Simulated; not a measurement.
## Run report: CuHO, geometry relaxation

- system: CuHO, SMILES [Cu]O
- method: B3LYP/6-31G*, RKS

The geometry comes from this level: PBE0-D4/def2-TZVP. Figures and captions count atoms from 1; the log counts them from 0 in places.

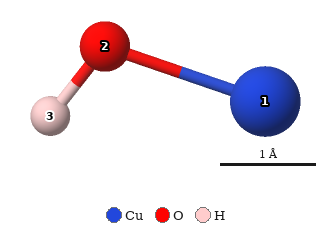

Fig. 1: The input geometry (ball-and-stick view, seen at a tilt; atoms are numbered from 1 in the order of the input). Sticks mark near contacts.

Input:
```yaml
crystal:
  periodic: [false, false, false]
  atoms:
    - symbol: Cu
      position_ang: [-1.152790, 0.285260, -0.596950]
    - symbol: O
      position_ang: [0.412870, 0.307820, 0.260030]
    - symbol: H
      position_ang: [0.739920, -0.593080, 0.336920]
basis:
  gaussian:
    orbitals: "6-31G*"
hamiltonian:
  xc: {name: B3LYP}
relax:
  f_tol: 0.002
output: {orbitals: {seedname: orbitals}}
```

Launched with:
```bash
dft run job.yaml --threads 1 --pin off --max-ram 3480MiB --events-out events.jsonl --progress --plain --runs-dir runs
```

Log:
```
The last accepted step is kept in runs//last_step.txt (removed where the run ends without a failure and the disk answers)
Functional definition: B3LYP
  name "B3LYP"
  parameter a0 = 0.2
  parameter ax = 0.72
  parameter ac = 0.81
  exchange = (1 - a0 - ax)*slater_x + ax*b88_x + a0*exact_x
  correlation = (1 - ac)*vwn_rpa_c + ac*lyp_c
513 factors; integrals over basis functions are off by at most 4.4e-4 eV
mean field evaluation 1: about -46686.5739 eV, gradient 7.4e1 eV
mean field evaluation 2: about -46441.9400 eV, gradient 3.8e2 eV
mean field evaluation 4: about -46694.7396 eV, gradient 2.2e1 eV
mean field evaluation 8: about -46695.7137 eV, gradient 4.8e-1 eV
mean field evaluation 16: about -46695.7215 eV, gradient 9.9e-5 eV
mean field -46695.72149126 eV, -1716.0361133071 hartree, gradient 1.2e-5 eV, S^2 0.000000; 0 other end points of the search recorded, 0 dependent functions left out
the calculation of the forces begins
reference -46695.72167324 eV, -1716.0361199946 hartree; 19, 19 occupied and 34, 34 virtual orbitals, 513 factors
relax step   1: F+E_penalty+E_count = -46695.72149126 eV  Δ(F+E_penalty+E_count) = +0.000e0 eV  max|allowed force component| = 1.927e0 eV/Å  Δτ_max = 0.0000 Å  (34 SCF iters, accepted)
these checks for a lower state are left out or cut short: starts, cluster_reference, orbital_swaps, neighbouring_geometries, increment
513 factors; integrals over basis functions are off by at most 4.4e-4 eV
mean field -46695.79590849 eV, -1716.0388480898 hartree, gradient 1.4e-5 eV, S^2 0.000000; 0 other end points of the search recorded, 0 dependent functions left out
the calculation of the forces begins
reference -46695.79609056 eV, -1716.0388547806 hartree; 19, 19 occupied and 34, 34 virtual orbitals, 513 factors
relax step   2: F+E_penalty+E_count = -46695.79590849 eV  Δ(F+E_penalty+E_count) = -7.442e-2 eV  max|allowed force component| = 1.059e0 eV/Å  Δτ_max = 0.0294 Å  (36 SCF iters, accepted)
these checks for a lower state are left out or cut short: starts, cluster_reference, orbital_swaps, neighbouring_geometries, increment
513 factors; integrals over basis functions are off by at most 4.5e-4 eV
mean field evaluation 32: about -46695.8220 eV, gradient 4.9e-5 eV
mean field -46695.82203014 eV, -1716.0398080428 hartree, gradient 1.5e-5 eV, S^2 0.000000; 0 other end points of the search recorded, 0 dependent functions left out
the calculation of the forces begins
reference -46695.82221226 eV, -1716.0398147355 hartree; 19, 19 occupied and 34, 34 virtual orbitals, 513 factors
relax step   3: F+E_penalty+E_count = -46695.82203014 eV  Δ(F+E_penalty+E_count) = -2.612e-2 eV  max|allowed force component| = 2.019e-1 eV/Å  Δτ_max = 0.0328 Å  (36 SCF iters, accepted)
these checks for a lower state are left out or cut short: starts, cluster_reference, orbital_swaps, neighbouring_geometries, increment
513 factors; integrals over basis functions are off by at most 4.4e-4 eV
mean field -46695.82307977 eV, -1716.0398466159 hartree, gradient 2.3e-5 eV, S^2 0.000000; 0 other end points of the search recorded, 0 dependent functions left out
the calculation of the forces begins
reference -46695.82326182 eV, -1716.0398533063 hartree; 19, 19 occupied and 34, 34 virtual orbitals, 513 factors
relax step   4: F+E_penalty+E_count = -46695.82307977 eV  Δ(F+E_penalty+E_count) = -1.050e-3 eV  max|allowed force component| = 3.532e-2 eV/Å  Δτ_max = 0.0062 Å  (30 SCF iters, accepted)
these checks for a lower state are left out or cut short: starts, cluster_reference, orbital_swaps, neighbouring_geometries, increment
513 factors; integrals over basis functions are off by at most 4.4e-4 eV
mean field -46695.82331381 eV, -1716.0398552166 hartree, gradient 8.7e-6 eV, S^2 0.000000; 0 other end points of the search recorded, 0 dependent functions left out
the calculation of the forces begins
reference -46695.82349576 eV, -1716.0398619033 hartree; 19, 19 occupied and 34, 34 virtual orbitals, 513 factors
relax step   5: F+E_penalty+E_count = -46695.82331381 eV  Δ(F+E_penalty+E_count) = -2.340e-4 eV  max|allowed force component| = 1.266e-2 eV/Å  Δτ_max = 0.0039 Å  (30 SCF iters, accepted)
these checks for a lower state are left out or cut short: starts, cluster_reference, orbital_swaps, neighbouring_geometries, increment
513 factors; integrals over basis functions are off by at most 4.4e-4 eV
mean field -46695.82336076 eV, -1716.0398569421 hartree, gradient 2.0e-5 eV, S^2 0.000000; 0 other end points of the search recorded, 0 dependent functions left out
the calculation of the forces begins
reference -46695.82354265 eV, -1716.0398636262 hartree; 19, 19 occupied and 34, 34 virtual orbitals, 513 factors
relax step   6: F+E_penalty+E_count = -46695.82336076 eV  Δ(F+E_penalty+E_count) = -4.695e-5 eV  max|allowed force component| = 3.759e-4 eV/Å  Δτ_max = 0.0028 Å  (30 SCF iters, accepted)
513 factors; integrals over basis functions are off by at most 4.4e-4 eV
mean field evaluation 64: about -46695.6878 eV, gradient 1.1e1 eV
```

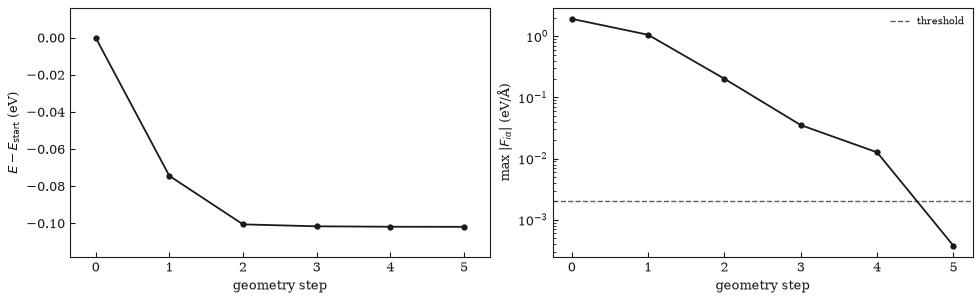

Fig. 2: Progress of the relaxation, step by step (the first geometry is step 0 here and step 1 in the log).

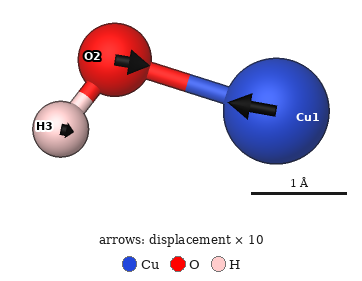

Fig. 3: The starting structure with the displacements as black arrows, magnified 10 times (ball-and-stick view, seen at a tilt). The two geometries are laid on each other by the best rigid fit. Cu1 moves most after the best rigid fit: 0.052 Å. Largest moves by element: Cu 0.052 Å, O 0.038 Å, H 0.015 Å. Among the contacts that change: Cu1–O2 1.785 → 1.696 Å, O2–H3 0.962 → 0.973 Å. Over 5 geometry steps the energy falls by 0.102 eV. The largest force component goes from 1.9 to 0.00038 eV/Å. (Atoms are counted from 1 in the order of the input.)

```
mean field -46695.82336076 eV, -1716.0398569421 hartree, gradient 2.0e-5 eV, S^2 0.000000; 1 other end points of the search recorded, 0 dependent functions left out
the calculation of the forces begins
reference -46695.82354265 eV, -1716.0398636262 hartree; 19, 19 occupied and 34, 34 virtual orbitals, 513 factors
Total energy: -46695.82354265 eV, -1716.0398636262 hartree
Atom 0 at    -1.106727     0.279166    -0.572499 Å, force    -0.000143     0.000145    -0.000062 eV/Å
Atom 1 at     0.379724     0.312768     0.242499 Å, force    -0.000233     0.000196    -0.000105 eV/Å
Atom 2 at     0.727003    -0.591935     0.330000 Å, force     0.000376    -0.000342     0.000167 eV/Å
Dipole moment:    -0.471070    -0.223611    -0.282296 e Å
```

Trajectory as extended XYZ (Å, eV, eV/Å), 6 frames, from step=1 to step=6:
```
3
Properties=species:S:1:pos:R:3:forces:R:3 step=1 energy=-46695.72149
Cu   -1.1528    0.2853   -0.5969    1.7952  -0.0108   0.9785
O     0.4129    0.3078    0.2600   -1.9271   0.5498  -0.9897
H     0.7399   -0.5931    0.3369    0.1319  -0.5390   0.0112
3
Properties=species:S:1:pos:R:3:forces:R:3 step=2 energy=-46695.79591
Cu   -1.1273    0.2789   -0.5838    1.0095   0.0208   0.5533
O     0.3988    0.3149    0.2532   -1.0585   0.1285  -0.5632
H     0.7285   -0.5938    0.3306    0.0490  -0.1493   0.0099
3
Properties=species:S:1:pos:R:3:forces:R:3 step=3 energy=-46695.82203
Cu   -1.0986    0.2736   -0.5687   -0.2019   0.0258  -0.1073
O     0.3812    0.3183    0.2439    0.1596  -0.0516   0.0813
H     0.7175   -0.5919    0.3248    0.0423   0.0258   0.0260
3
Properties=species:S:1:pos:R:3:forces:R:3 step=4 energy=-46695.82308
Cu   -1.1039    0.2755   -0.5714    0.0051   0.0200   0.0050
O     0.3829    0.3168    0.2447   -0.0319  -0.0353  -0.0214
H     0.7211   -0.5923    0.3267    0.0268   0.0153   0.0164
3
Properties=species:S:1:pos:R:3:forces:R:3 step=5 energy=-46695.82331
Cu   -1.1054    0.2777   -0.5719   -0.0066   0.0082  -0.0027
O     0.3809    0.3144    0.2433   -0.0061  -0.0109  -0.0046
H     0.7245   -0.5920    0.3286    0.0127   0.0027   0.0072
3
Properties=species:S:1:pos:R:3:forces:R:3 step=6 energy=-46695.82336
Cu   -1.1067    0.2792   -0.5725   -0.0001   0.0001  -0.0001
O     0.3797    0.3128    0.2425   -0.0002   0.0002  -0.0001
H     0.7270   -0.5919    0.3300    0.0004  -0.0003   0.0002
```

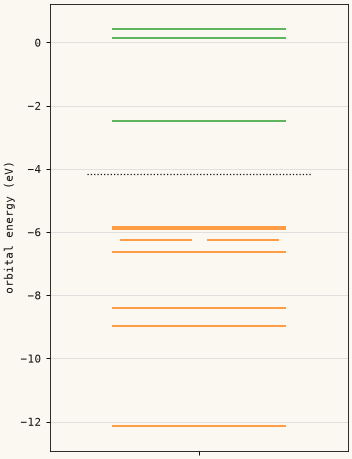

Fig. 4: Orbital energies near the frontier; the dotted line parts filled from empty levels, and levels within 0.02 eV of each other stand side by side. Highest filled −5.85 eV, lowest empty −2.49 eV, 3.36 eV apart.

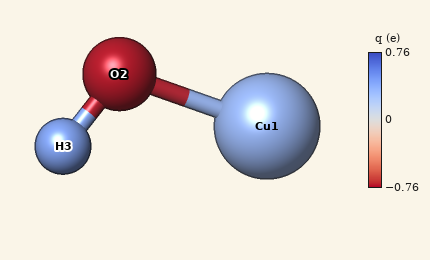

Fig. 5: Mulliken charges, as the colour of each atom (ball-and-stick view, seen at a tilt; atoms are numbered from 1 in the order of the input). By element: Cu +0.33, O −0.72 and H +0.40 e.

Key numbers:

```csv
quantity,value
outcome,converged
total energy,−1716.039864 hartree
basis functions,53
largest force,0.001 eV/Å
SCF solution under orbital rotations,stable
HOMO,−5.85 eV
LUMO,−2.49 eV
dipole moment,2.85 D
hardware,"1 thread of AMD EPYC (Zen 5), 176 GiB of memory available, shared host"
wall time,5.4 s
peak memory,0.12 GiB
```
